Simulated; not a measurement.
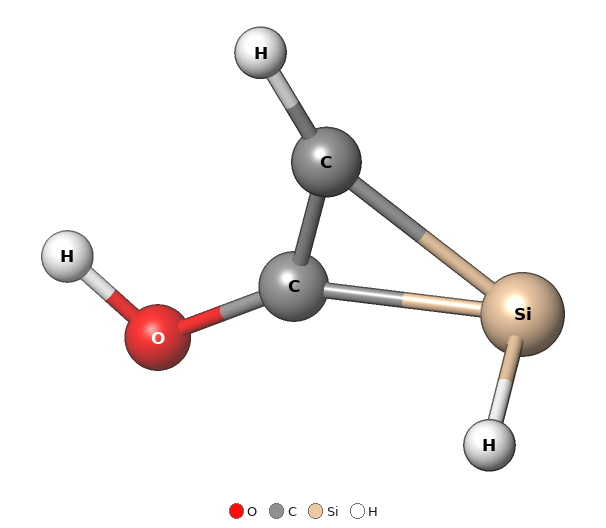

The picture comes from a calculation with the program.

A ball-and-stick model of a molecule.

State: charge −1, singlet.

### Count the atoms of each element.

C₂H₃OSi⁻, 7 atoms: 2 carbon, 3 hydrogen, 1 oxygen and 1 silicon.

### How many bonds of each kind are drawn?

2 C–Si, 1 C–O, 1 O–H, 1 C–H, 1 Si–H, 1 C–C. Sticks follow a distance rule.

### Give the symmetry (Schoenflies symbol).

C1.

The run behind this (7 atoms in its input) took 32 s of wall time on 2 threads of Arm Neoverse V2. The host was shared, so the time is rough. The program was a development build.
